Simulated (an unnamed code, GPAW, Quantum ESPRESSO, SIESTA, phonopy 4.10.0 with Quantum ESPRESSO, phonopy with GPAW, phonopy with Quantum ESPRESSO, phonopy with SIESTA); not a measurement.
**RbVS3 (Pm-3m): frozen phonons in the unit cell**

Wanted: relaxed cell and Γ modes of RbVS3 (Pm-3m), from more than one program.

Program: Quantum ESPRESSO 7.5. Level of theory: DFT LDA, plane waves, GBRV ultrasoft pseudopotentials (first level). Results are calculated unless marked as measured.

The structure was built from a prototype and need not be the compound's stable phase.

**1. Starting point**

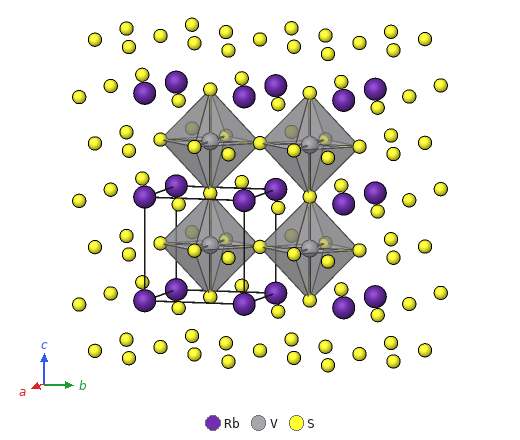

The cell as given, slightly off an axis (rubidium purple, vanadium grey, sulfur yellow). 1×2×2 cells are drawn. Some periodic images of atoms are drawn too.

**2. A first look**

A cheap run with smearing and empty bands tells whether the crystal has a gap, which sets the smearing width and the k meshes later on.

This step: DFT LDA, scalar-relativistic, plane waves, PAW; PAW set soft_1 (unnamed code).

Input file input.yaml:

```yaml
crystal:
  lattice:
    - [4.6648, 0.0, 0.0]
    - [0.0, 4.6648, 0.0]
    - [0.0, 0.0, 4.6648]
  atoms:
    - { symbol: Rb, position: [0.0, 0.0, 0.0] }
    - { symbol: V, position: [0.5, 0.5, 0.5] }
    - { symbol: S, position: [0.5, 0.5, 0.0] }
    - { symbol: S, position: [0.5, 0.0, 0.5] }
    - { symbol: S, position: [0.0, 0.5, 0.5] }
kpoints:
  mp_grid: { grid: [4, 4, 4] }
hamiltonian:
  xc: lda
  pseudopotentials: { kind: paw, paw: { folder: soft_1 }, xc_functional: pbe }
scf:
  occupations: { method: gaussian, width: 0.1 }
output:
  forces: true
  stress: true
  eigenvalues: true
```

The run is started by

```bash
dft run input.yaml --threads 2 --pin off --max-ram 5120MiB --backend cpu --events-out ev --progress --plain --runs-dir out
```

Numbers of over 12 decimals in the logs are rounded to 6 here.

The program printed:

```text
Engine: dft, aarch64-unknown-linux-gnu
Pseudopotentials: kind: paw
Pseudopotential: Rb, paw, valence charge 9, recommended cutoff 420 eV (normal), soft_1/Rb.paw
Pseudopotential: V, paw, valence charge 13, recommended cutoff 420 eV (normal), soft_1/V.paw
Pseudopotential: S, paw, valence charge 6, recommended cutoff 420 eV (normal), soft_1/S.paw
Functional definition: SPW92
  exchange = slater_x
  correlation = pw_c
Crystal: 5 atoms, lattice volume = 101.508 Å³
Basis set: ecut = 420 eV, 1935 PW (Γ)
Bands: 25, of which v1, the nominal top of the filled ones, is band 20 counted from 1 (19 counted from 0)
Symmetry: 48 space group operations
Space group: Pm-3m (ITA 221), of the structure as read, at distance tolerance 4.7e-5 Å
k-points: 10 of 64
Non-local potential: Rb, projectors of the file, l = 0: 3, l = 1: 2, l = 2: 2
Non-local potential: V, projectors of the file, l = 0: 3, l = 1: 2, l = 2: 3, l = 3: 1
[...]
--- Forces (eV/Å), atoms counted from 1 ---
  atom   1  Rb    -0.00000000     0.00000000     0.00000000
  atom   2  V      0.00000000    -0.00000000    -0.00000000
  atom   3  S     -0.00000000     0.00000000     0.00000000
  atom   4  S      0.00000000     0.00000000    -0.00000000
  atom   5  S      0.00000000     0.00000000    -0.00000000
  max |Σ_I F_I| component: 1.25e-28 eV/Å
--- Stress (GPa, compression-positive) ---
       -3.738599       0.000000       0.000000
        0.000000      -3.738599       0.000000
        0.000000       0.000000      -3.738599
  P = ⅓ Tr σ = -3.7386 GPa (-37.386 kbar)
--- Band table (eV; the first three rows and the last of 10) ---
  k-point 0: bands = [... 16 lower, 6.3288, 6.4722, 6.4722, 6.4722, 7.3651, 7.3651, 7.3651, 7.7468, ... 6 higher]
  k-point 1: bands = [... 16 lower, 5.8890, 5.9080, 6.4958, 6.8759, 6.8759, 7.7754, 7.9741, 7.9741, ... 6 higher]
  k-point 2: bands = [... 16 lower, 5.0488, 5.5653, 6.5197, 6.8137, 6.8137, 7.7908, 8.4907, 8.4907, ... 6 higher]
  k-point 9: bands = [... 16 lower, 3.5615, 7.8542, 7.8542, 7.8542, 8.5169, 8.5169, 8.5169, 12.3602, ... 6 higher]
[key lines of the parts left out:]
SCF converged after 7 iterations
Free energy (F): -8643.930660 eV
Fermi energy:    7.547116 eV
```

Wall time 1.4 s (2 threads of Arm Neoverse V1, shared host); peak memory 0.33 GiB.

Numbers from this step:

```
pressure          : -3.739 GPa
volume per atom   : 20.30 Å³
gap on the k-mesh : 0 eV
```

No gap opens on this mesh, so smearing is kept; the start stands at -3.7 GPa.

**3. Relaxing the cell, Quantum ESPRESSO LDA**

A level has its own equilibrium cell, which is sought here; levels that aren't relaxed below take the first one's cell. Plane waves with GBRV ultrasoft potentials: the basis doesn't move with the atoms and converges with the cutoff.

This step: DFT LDA, plane waves, GBRV ultrasoft pseudopotentials (Quantum ESPRESSO 7.5).

Input file relax.py:

```python
import os
import numpy as np
from ase.io import read, write
from ase.calculators.espresso import Espresso, EspressoProfile
from ase.constraints import FixSymmetry
from ase.optimize import BFGS
from ase.filters import FrechetCellFilter

def calculator(label):
    return Espresso(profile=EspressoProfile(command='mpirun -n 2 pw.x -nk 2', pseudo_dir=os.path.abspath('pseudo')), directory=label,
                    pseudopotentials={'Rb': 'Rb.upf', 'V': 'V.upf', 'S': 'S.upf'}, kpts=(8, 8, 8),
                    input_data=dict(ecutwfc=54.0, ecutrho=324.0, occupations='smearing', smearing='fd', degauss=0.00735, conv_thr=1e-10,
                                    mixing_beta=0.7, electron_maxstep=200, tprnfor=True, tstress=True))

atoms = read('POSCAR')
atoms.set_constraint(FixSymmetry(atoms, symprec=1e-3))
atoms.calc = calculator('relax')
opt = BFGS(FrechetCellFilter(atoms), trajectory='relax.traj')
if not opt.run(fmax=0.002, steps=80):
    raise RuntimeError('relaxation not converged')
print('cell', atoms.cell.cellpar().round(4), 'volume per atom', round(atoms.get_volume() / len(atoms), 4))
```

Input file POSCAR:

```
Rb V  S 
 1.0000000000000000
     4.6647999999999996    0.0000000000000000    0.0000000000000000
     0.0000000000000000    4.6647999999999996    0.0000000000000000
     0.0000000000000000    0.0000000000000000    4.6647999999999996
 Rb  V   S  
   1   1   3
Direct
  0.0000000000000000  0.0000000000000000  0.0000000000000000
  0.5000000000000000  0.5000000000000000  0.5000000000000000
  0.5000000000000000  0.5000000000000000  0.0000000000000000
  0.5000000000000000  0.0000000000000000  0.5000000000000000
  0.0000000000000000  0.5000000000000000  0.5000000000000000
```

The run is started by

```bash
python relax.py
```

The program printed:

```text
[clock times left out]
Step          Energy          fmax
BFGS:    0    -3685.998389        0.440054
BFGS:    1    -3686.006304        0.404581
BFGS:    2    -3686.047870        0.022324
BFGS:    3    -3686.048022        0.000927
cell [ 4.5961  4.5961  4.5961 90.     90.     90.    ] volume per atom 19.4171
```

Step by step:

```
step  energy less that of the first step (eV)  volume (Å³)
   1                                   0.0000       101.51
   2                                  -0.0079       101.13
   3                                  -0.0495        96.87
   4                                  -0.0496        97.09
```

```
conventional cell, symmetrised  before  after  change
                         a (Å)   4.665  4.596  -1.5 %
                         b (Å)   4.665  4.596  -1.5 %
                         c (Å)   4.665  4.596  -1.5 %
              volume (Å³/atom)   20.30  19.42  -4.4 %
```

The relaxed structure:

```
CELL_PARAMETERS angstrom
4.59605 0.00000 0.00000
0.00000 4.59605 0.00000
0.00000 0.00000 4.59605
ATOMIC_POSITIONS crystal
Rb 0.00000 0.00000 0.00000
V 0.50000 0.50000 0.50000
S 0.50000 0.50000 0.00000
S 0.50000 0.00000 0.50000
S 0.00000 0.50000 0.50000
```

Worked out from the results:

```
volume per atom : 19.42 Å³
```

The cutoff is raised for this step, since the stress converges more slowly than the forces and a low one would shrink the cell.

**4. Displaced cells, Quantum ESPRESSO LDA (own cell)**

At the zone centre all cells move alike, so single atoms of the unit cell are moved, by 0.02 Å along the few directions that symmetry leaves unlike.

Input file forces.py:

```python
import os
import numpy as np
from ase.io import read, write
from ase.calculators.espresso import Espresso, EspressoProfile
from glob import glob

def calculator(label):
    return Espresso(profile=EspressoProfile(command='mpirun -n 2 pw.x -nk 2', pseudo_dir=os.path.abspath('pseudo')), directory=label,
                    pseudopotentials={'Rb': 'Rb.upf', 'V': 'V.upf', 'S': 'S.upf'}, kpts=(8, 8, 8),
                    input_data=dict(ecutwfc=40.0, ecutrho=240.0, occupations='smearing', smearing='fd', degauss=0.00735, conv_thr=1e-10,
                                    mixing_beta=0.7, electron_maxstep=200, tprnfor=True, tstress=False))

forces = []
for name in sorted(glob('POSCAR-*')):
    atoms = read(name, format='vasp')
    atoms.calc = calculator(name.replace('POSCAR', 'disp'))
    forces.append(atoms.get_forces())
    print(name, 'energy', round(atoms.get_potential_energy(), 6), 'eV  largest force', round(float(abs(forces[-1]).max()), 5), 'eV/A', flush=True)
np.save('forces.npy', np.array(forces))
```

Input file POSCAR:

```
Rb V  S 
 1.0000000000000000
     4.5960508999999998    0.0000000000000000    0.0000000000000000
     0.0000000000000000    4.5960508999999998    0.0000000000000000
     0.0000000000000000    0.0000000000000000    4.5960508999999998
 Rb  V   S  
   1   1   3
Direct
  0.0000000000000000  0.0000000000000000  0.0000000000000000
  0.4999999999999999  0.4999999999999999  0.4999999999999999
  0.4999999999999999  0.4999999999999999  0.0000000000000000
  0.4999999999999999  0.0000000000000000  0.4999999999999999
  0.0000000000000000  0.4999999999999999  0.4999999999999999
```

Input file displace.py:

```python
import phonopy
from phonopy.interface.calculator import read_crystal_structure, write_supercells_with_displacements

cell, info = read_crystal_structure('POSCAR', interface_mode='vasp')
ph = phonopy.Phonopy(cell, supercell_matrix=[1, 1, 1], primitive_matrix='P')
ph.generate_displacements(distance=0.02)
write_supercells_with_displacements('vasp', ph.supercell, ph.supercells_with_displacements)
ph.save('phonopy_disp.yaml')
print(len(ph.supercells_with_displacements), 'displaced supercells of', len(ph.supercell), 'atoms')
```

The run is started by

```bash
python displace.py
python forces.py
```

The program printed:

```text
POSCAR-001 energy -3686.045038 eV  largest force 0.06204 eV/A
POSCAR-002 energy -3686.045581 eV  largest force 0.05204 eV/A
POSCAR-003 energy -3686.044453 eV  largest force 0.13102 eV/A
```

The largest force components lie between 0.052 and 0.13 eV/Å. The forces are taken at 40 Ry, well under the cutoff of the relaxation, so they carry a larger basis error.

**5. Force constants by phonopy, Quantum ESPRESSO LDA (own cell)**

Forces over shifts give the constants, symmetry fills in the rest, and the drift of the forces is removed so that the acoustic modes vanish at Γ.

Input file phonons.py:

```python
import numpy as np
import phonopy

ph = phonopy.load('phonopy_disp.yaml', produce_fc=False, is_nac=False)
f = np.load('forces.npy')
ph.forces = f - f.mean(axis=1, keepdims=True)
ph.produce_force_constants()
ph.symmetrize_force_constants()
ph.run_qpoints([[0, 0, 0]])
print('THz', np.round(ph.qpoints.frequencies[0], 3))
ph.set_irreps([0, 0, 0], degeneracy_tolerance=0.05)
ph.show_irreps()
```

The run is started by

```bash
python phonons.py
```

The program printed:

```text
THz [-1.25  -1.25  -1.25  -0.    -0.    -0.     3.973  3.973  3.973  4.539
  4.539  4.539  9.684  9.684  9.684]

-------------------------------
  Irreducible representations
-------------------------------
q-point: [0. 0. 0.]
Point group: m-3m
Point group at q-point: m-3m

Original rotation matrices:

     1         2         3         4         5         6
 --------  --------  --------  --------  --------  --------
  1  0  0  -1  0  0   0 -1  0   0  1  0  -1  0  0   1  0  0
  0  1  0   0 -1  0   1  0  0  -1  0  0   0 -1  0   0  1  0
  0  0  1   0  0 -1   0  0  1   0  0 -1   0  0  1   0  0 -1

     7         8         9        10        11        12
 --------  --------  --------  --------  --------  --------
  0  1  0   0 -1  0   1  0  0  -1  0  0   0 -1  0   0  1  0
 -1  0  0   1  0  0   0 -1  0   0  1  0  -1  0  0   1  0  0
  0  0  1   0  0 -1   0  0 -1   0  0  1   0  0 -1   0  0  1

    13        14        15        16        17        18
 --------  --------  --------  --------  --------  --------
 -1  0  0   1  0  0   0  1  0   0 -1  0   0  0  1   0  0 -1
  0  1  0   0 -1  0   1  0  0  -1  0  0   1  0  0  -1  0  0
  0  0 -1   0  0  1   0  0 -1   0  0  1   0  1  0   0 -1  0

    19        20        21        22        23        24
 --------  --------  --------  --------  --------  --------
  0  0  1   0  0 -1   0  0  1   0  0 -1   0  0  1   0  0 -1
  0 -1  0   0  1  0  -1  0  0   1  0  0   0  1  0   0 -1  0
  1  0  0  -1  0  0   0 -1  0   0  1  0  -1  0  0   1  0  0

    25        26        27        28        29        30
 --------  --------  --------  --------  --------  --------
  0  0 -1   0  0  1   0  0 -1   0  0  1   0  0 -1   0  0  1
  1  0  0  -1  0  0   0 -1  0   0  1  0  -1  0  0   1  0  0
  0 -1  0   0  1  0  -1  0  0   1  0  0   0  1  0   0 -1  0

    31        32        33        34        35        36
 --------  --------  --------  --------  --------  --------
  0  0 -1   0  0  1   0  1  0   0 -1  0   1  0  0  -1  0  0
[...]
37        38        39        40        41        42
 --------  --------  --------  --------  --------  --------
[...]
43        44        45        46        47        48
 --------  --------  --------  --------  --------  --------
[...]
Transformation matrix:

 1.000  0.000  0.000
 0.000  1.000  0.000
 0.000  0.000  1.000

Rotation matrices after transformation matrix:

     E         i        C4        S4       C4^2       sgh
 --------  --------  --------  --------  --------  --------
[...]
C4        S4       C4^2       sgh       C2        sgd
 --------  --------  --------  --------  --------  --------
[...]
C4^2       sgh       C2        sgd       C3        S6
 --------  --------  --------  --------  --------  --------
[...]
C2        sgd       C3        S6        C4        S4
 --------  --------  --------  --------  --------  --------
[...]
C3        S6        C2        sgd       C3        S6
 --------  --------  --------  --------  --------  --------
[...]
C4        S4        C3        S6        C4        S4
 --------  --------  --------  --------  --------  --------
[...]
0  1  0   0 -1  0   0  0  1   0  0 -1   0  0  1   0  0 -1
  1  0  0  -1  0  0   1  0  0  -1  0  0   0 -1  0   0  1  0

    C3        S6        C2        sgd       C3        S6
 --------  --------  --------  --------  --------  --------
  0 -1  0   0  1  0  -1  0  0   1  0  0   0 -1  0   0  1  0
  0  0  1   0  0 -1   0  0  1   0  0 -1   0  0 -1   0  0  1
 -1  0  0   1  0  0   0  1  0   0 -1  0   1  0  0  -1  0  0

    C2        sgd       C3        S6        C4        S4
 --------  --------  --------  --------  --------  --------
 -1  0  0   1  0  0   0  1  0   0 -1  0   1  0  0  -1  0  0
  0  0 -1   0  0  1   0  0 -1   0  0  1   0  0 -1   0  0  1
  0 -1  0   0  1  0  -1  0  0   1  0  0   0  1  0   0 -1  0

Character table:

  1 (  -1.250): T1u
    ( 3,   0.0) ( 3, 180.0) ( 1,   0.0) ( 1, 180.0) ( 1, 180.0) ( 1,   0.0)
    ( 1,   0.0) ( 1, 180.0) ( 1, 180.0) ( 1,   0.0) ( 1, 180.0) ( 1,   0.0)
    ( 1, 180.0) ( 1,   0.0) ( 1, 180.0) ( 1,   0.0) ( 0,   0.0) ( 0,   0.0)
    ( 1, 180.0) ( 1,   0.0) ( 0,   0.0) ( 0,   0.0) ( 1,   0.0) ( 1, 180.0)
    ( 0,   0.0) ( 0,   0.0) ( 1, 180.0) ( 1,   0.0) ( 0,   0.0) ( 0,   0.0)
    ( 1,   0.0) ( 1, 180.0) ( 0,   0.0) ( 0,   0.0) ( 1,   0.0) ( 1, 180.0)
    ( 0,   0.0) ( 0,   0.0) ( 1, 180.0) ( 1,   0.0) ( 0,   0.0) ( 0,   0.0)
    ( 1, 180.0) ( 1,   0.0) ( 0,   0.0) ( 0,   0.0) ( 1,   0.0) ( 1, 180.0)

  4 (  -0.000): T1u
    ( 3,   0.0) ( 3, 180.0) ( 1,   0.0) ( 1, 180.0) ( 1, 180.0) ( 1,   0.0)
    ( 1,   0.0) ( 1, 180.0) ( 1, 180.0) ( 1,   0.0) ( 1, 180.0) ( 1,   0.0)
    ( 1, 180.0) ( 1,   0.0) ( 1, 180.0) ( 1,   0.0) ( 0,   0.0) ( 0,   0.0)
    ( 1, 180.0) ( 1,   0.0) ( 0,   0.0) ( 0,   0.0) ( 1,   0.0) ( 1, 180.0)
    ( 0,   0.0) ( 0,   0.0) ( 1, 180.0) ( 1,   0.0) ( 0,   0.0) ( 0,   0.0)
    ( 1,   0.0) ( 1, 180.0) ( 0,   0.0) ( 0,   0.0) ( 1,   0.0) ( 1, 180.0)
    ( 0,   0.0) ( 0,   0.0) ( 1, 180.0) ( 1,   0.0) ( 0,   0.0) ( 0,   0.0)
    ( 1, 180.0) ( 1,   0.0) ( 0,   0.0) ( 0,   0.0) ( 1,   0.0) ( 1, 180.0)

  7 (   3.973): T1u
[...]
10 (   4.539): T2u
[...]
13 (   9.684): T1u
    ( 3,   0.0) ( 3, 180.0) ( 1,   0.0) ( 1, 180.0) ( 1, 180.0) ( 1,   0.0)
    ( 1,   0.0) ( 1, 180.0) ( 1, 180.0) ( 1,   0.0) ( 1, 180.0) ( 1,   0.0)
    ( 1, 180.0) ( 1,   0.0) ( 1, 180.0) ( 1,   0.0) ( 0,   0.0) ( 0,   0.0)
    ( 1, 180.0) ( 1,   0.0) ( 0,   0.0) ( 0,   0.0) ( 1,   0.0) ( 1, 180.0)
    ( 0,   0.0) ( 0,   0.0) ( 1, 180.0) ( 1,   0.0) ( 0,   0.0) ( 0,   0.0)
    ( 1,   0.0) ( 1, 180.0) ( 0,   0.0) ( 0,   0.0) ( 1,   0.0) ( 1, 180.0)
    ( 0,   0.0) ( 0,   0.0) ( 1, 180.0) ( 1,   0.0) ( 0,   0.0) ( 0,   0.0)
    ( 1, 180.0) ( 1,   0.0) ( 0,   0.0) ( 0,   0.0) ( 1,   0.0) ( 1, 180.0)
```

Numbers from this step:

```
highest optical zone-centre mode (no LO-TO term) : 323.0 cm⁻¹
lowest optical zone-centre mode                  : -41.7 cm⁻¹
```

No LO-TO term; unit eigenvectors of the mass-weighted matrix. Modes at Γ, with each element's share of the kinetic energy (negative means imaginary):

```
mode  frequency (cm⁻¹)  symmetry  Rb %  V %  S %
   1             -41.7       T1u     7   74   19
   2             -41.7       T1u     7   74   19
   3             -41.7       T1u     7   74   19
   4               0.0       T1u    37   22   41
   5               0.0       T1u    37   22   41
   6               0.0       T1u    37   22   41
   7             132.5       T1u    56    0   44
   8             132.5       T1u    56    0   44
   9             132.5       T1u    56    0   44
  10             151.4       T2u     0    0  100
  11             151.4       T2u     0    0  100
  12             151.4       T2u     0    0  100
  13             323.0       T1u     0    4   96
  14             323.0       T1u     0    4   96
  15             323.0       T1u     0    4   96
```

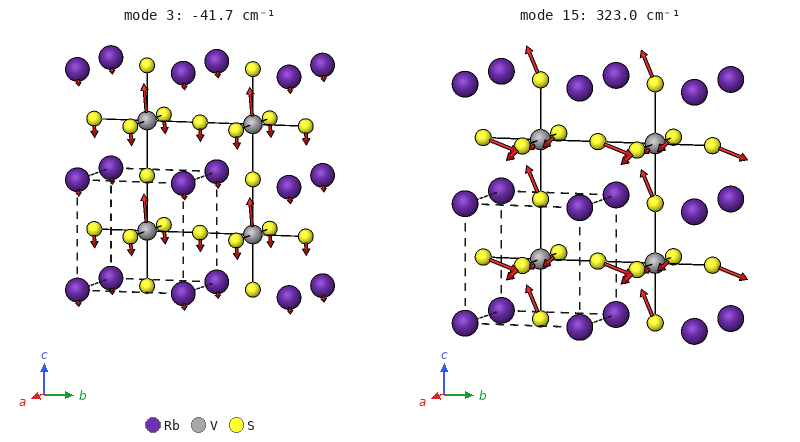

Displacement patterns of modes 3 and 15 at Γ; arrows are exaggerated. 1×2×2 cells are drawn. Some periodic images of atoms are drawn too.

The lowest optical mode at Γ is imaginary, 42i cm⁻¹.

**6. Relaxing the cell, GPAW LDA**

A level has its own equilibrium cell, which is sought here; levels that aren't relaxed below take the first one's cell. Plane waves don't move with the atoms and converge with the cutoff; the PAW setups add fixed atomic parts.

This step: DFT LDA, scalar-relativistic, plane waves, GPAW PAW setups (GPAW 26.7.0).

Input file relax.py:

```python
import os
import numpy as np
from ase.io import read, write
from gpaw import GPAW, PW, FermiDirac
from ase.constraints import FixSymmetry
from ase.optimize import BFGS
from ase.filters import FrechetCellFilter

def calculator(label):
    return GPAW(mode=PW(650), xc='LDA', kpts={'size': (8, 8, 8), 'gamma': True}, occupations=FermiDirac(0.1),
                convergence={'forces': 1e-4, 'density': 1e-7}, maxiter=200, txt=label + '.txt')

atoms = read('POSCAR')
atoms.set_constraint(FixSymmetry(atoms, symprec=1e-3))
atoms.calc = calculator('relax')
opt = BFGS(FrechetCellFilter(atoms), trajectory='relax.traj')
if not opt.run(fmax=0.002, steps=80):
    raise RuntimeError('relaxation not converged')
print('cell', atoms.cell.cellpar().round(4), 'volume per atom', round(atoms.get_volume() / len(atoms), 4))
```

POSCAR is that of step 4.

The run is started by

```bash
mpirun -n 2 gpaw python relax.py
```

The program printed:

```text
[clock times left out]
Step          Energy          fmax
BFGS:    0      -28.750455        0.029333
BFGS:    1      -28.750506        0.026703
BFGS:    2      -28.750809        0.000090
cell [ 4.6003  4.6003  4.6003 90.     90.     90.    ] volume per atom 19.4716
cell [ 4.6003  4.6003  4.6003 90.     90.     90.    ] volume per atom 19.4716
```

Little changed from the start: no atom moved by 0.005 Å and no cell edge by 0.1 %.

Worked out from the results:

```
volume per atom : 19.47 Å³
```

Its volume is 0.3 % above that of the first level. The cutoff is raised for this step, since the stress converges more slowly than the forces and a low one would shrink the cell.

(Continued in part 2 of 3.)

[Host names and launcher messages were left out of these logs when they were recorded.]

[Logs are printed without paths, hosts, clocks, repeated set-up lines and the standing remarks that a program may print on its own settings, such as how far it seeks lower states.]

[Hosts, paths, dates, database ids (printed as entryN), source tags and the programs' standing remarks are cut or masked in the printed files.]
